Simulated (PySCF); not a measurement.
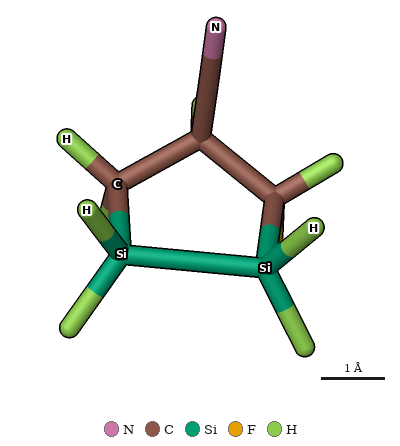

Fig. 1: The structure (stick view, seen at a tilt). Bond lengths as drawn: C–C 1.44 to 1.54 Å, C–F 1.39 Å, C–H 1.09 to 1.10 Å, C–N 1.14 Å, C–Si 1.92 to 1.94 Å, H–Si 1.46 to 1.47 Å and Si–Si 2.32 Å.

## NMR shielding calculation of C$_{4}$H$_{8}$FNSi$_{2}$

System: C$_{4}$H$_{8}$FNSi$_{2}$.
Method: GIAO B97-D/6-311G** NMR shielding, non-relativistic, IEF-PCM tetrahydrofuran (PySCF 2.14.0).

The geometry comes from this level: GFN2-xTB. It belongs to a series of runs on one base structure; here: solvent tetrahydrofuran; B97-D/6-311G**; damp 0.3; conv 1e-06. Figures and captions count atoms from 1; the log counts them from 0 in places.

Input:
```
{"job": {"kind": "nmr", "xc": "B97-D", "basis": "6-311G**", "solvent": "tetrahydrofuran", "pop": false, "scf": {"damp": 0.3, "conv": 1e-06}}, "charge": 0, "multiplicity": 1}
N     -0.030322     2.542039     1.474156
C     -0.380703     1.794694     0.682408
C     -0.819092     0.838363    -0.301845
C     -1.311582    -0.445154     0.389152
Si     0.180190    -1.399215     1.134560
Si     1.706160    -0.502539    -0.363203
C      0.344721     0.548897    -1.262663
F     -0.159481    -0.186910    -2.329135
H     -1.643768     1.296243    -0.867217
H     -1.809229    -1.059102    -0.363584
H     -2.063291    -0.186989     1.135690
H     -0.106522    -2.836540     1.088811
H      0.351154    -1.012481     2.538382
H      2.694841     0.455708     0.137529
H      2.329913    -1.321755    -1.401743
H      0.709412     1.483685    -1.702711
```

The first line tells a small driver script what to run in PySCF; the rest is the geometry in Å.

Command:
```bash
OMP_NUM_THREADS=1 python <driver script> task.json out
```

Output:
```
damping 0.30 in the first 6 cycles
final grid: 134256 points
cycle   1  E = -890.5523802818  dE =  7.081e-01  |g| = 7.114e-01  |ddm| = 3.344e+00
cycle   2  E = -890.5249325699  dE =  2.745e-02  |g| = 8.091e-01  |ddm| = 1.356e+00
cycle   3  E = -890.3660602221  dE =  1.589e-01  |g| = 1.180e+00  |ddm| = 1.404e+00
cycle   4  E = -889.8728046288  dE =  4.933e-01  |g| = 1.836e+00  |ddm| = 2.563e+00
cycle   5  E = -889.1964644659  dE =  6.763e-01  |g| = 2.544e+00  |ddm| = 3.334e+00
cycle   6  E = -881.4351081737  dE =  7.761e+00  |g| = 5.545e+00  |ddm| = 1.044e+01
cycle   7  E = -861.7213008370  dE =  1.971e+01  |g| = 8.307e+00  |ddm| = 3.977e+01
cycle   8  E = -888.9496000854  dE = -2.723e+01  |g| = 2.569e+00  |ddm| = 3.855e+01
cycle   9  E = -889.4849838002  dE = -5.354e-01  |g| = 2.069e+00  |ddm| = 3.845e+00
cycle  10  E = -890.6251725801  dE = -1.140e+00  |g| = 3.494e-01  |ddm| = 2.257e+00
cycle  11  E = -890.6345779514  dE = -9.405e-03  |g| = 3.019e-01  |ddm| = 4.637e-01
cycle  12  E = -890.6509677353  dE = -1.639e-02  |g| = 5.749e-02  |ddm| = 2.630e-01
cycle  13  E = -890.6516493836  dE = -6.816e-04  |g| = 1.515e-02  |ddm| = 5.093e-02
cycle  14  E = -890.6516854210  dE = -3.604e-05  |g| = 8.951e-03  |ddm| = 1.570e-02
cycle  15  E = -890.6517014004  dE = -1.598e-05  |g| = 3.425e-03  |ddm| = 8.386e-03
cycle  16  E = -890.6517040384  dE = -2.638e-06  |g| = 4.519e-04  |ddm| = 3.353e-03
cycle  17  E = -890.6517040871  dE = -4.867e-08  |g| = 1.217e-04  |ddm| = 5.061e-04
converged SCF energy = -890.6517040871

GIAO shielding tensors (ppm)
atom      isotropic    diamagn.    paramagn.     s11        s22        s33       span
  0 N       -6.605     346.377    -352.982   -164.655   -144.268    289.109    453.764
  1 C       66.547     259.084    -192.537    -50.125    -40.161    289.927    340.053
  2 C      148.983     246.933     -97.949    141.294    146.025    159.631     18.338
  3 C      168.663     249.102     -80.439    146.103    169.836    190.050     43.947
  4 Si     416.714     881.029    -464.314    387.165    402.883    460.094     72.929
  5 Si     410.757     881.175    -470.419    371.748    408.241    452.282     80.534
  6 C       89.493     247.573    -158.080     52.594     75.478    140.407     87.813
  7 F      391.076     470.949     -79.873    311.914    423.001    438.312    126.398
  8 H       28.132      28.661      -0.528     24.659     25.740     33.997      9.338
  9 H       30.487      30.967      -0.480     25.753     28.364     37.344     11.591
 10 H       30.228      30.222       0.006     25.347     28.417     36.920     11.573
 11 H       28.041      29.496      -1.455     24.796     25.392     33.933      9.136
 12 H       28.026      30.359      -2.333     24.615     25.877     33.585      8.970
 13 H       27.897      30.359      -2.462     24.577     25.772     33.343      8.765
 14 H       28.130      29.710      -1.579     24.799     25.798     33.795      8.996
 15 H       26.178      29.940      -3.762     23.542     26.777     28.215      4.673
```

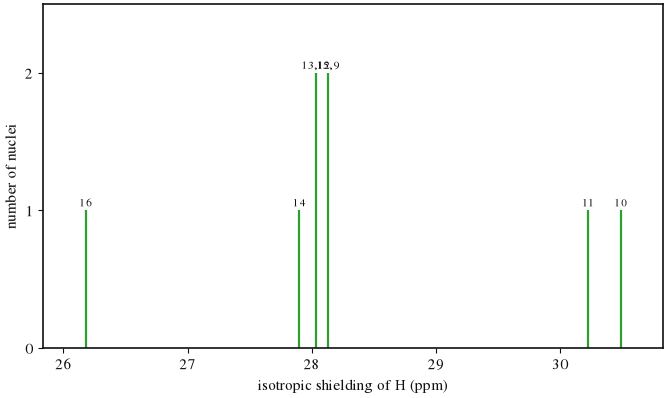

Fig. 2: Isotropic shieldings of the hydrogen nuclei in this fixed geometry, labelled by atom number; shielding grows to the right, so chemical shift grows to the left. The least shielded is H16 (26.2 ppm), the most shielded H10 (30.5 ppm).

Summary:

| quantity | value |
| --- | --- |
| outcome | converged |
| total energy | −890.651704 hartree |
| HOMO | −6.70 eV |
| LUMO | −1.11 eV |
| dipole moment | 2.90 D |
| isotropic shielding, N | −6.6 ppm |
| isotropic shielding, C | 66.5 to 168.7 ppm |
| isotropic shielding, Si | 410.8 to 416.7 ppm |
| isotropic shielding, F | 391.1 ppm |
| isotropic shielding, H | 26.2 to 30.5 ppm |
| hardware | 1 CPU thread, shared host |
| wall time | 23 s |
| peak memory | 0.91 GiB |

Settings chosen away from the usual ones: solvent tetrahydrofuran; B97-D/6-311G**; damp 0.3; conv 1e-06.

Hardware used: one thread of AMD EPYC 9R45. The machine was shared with other jobs.
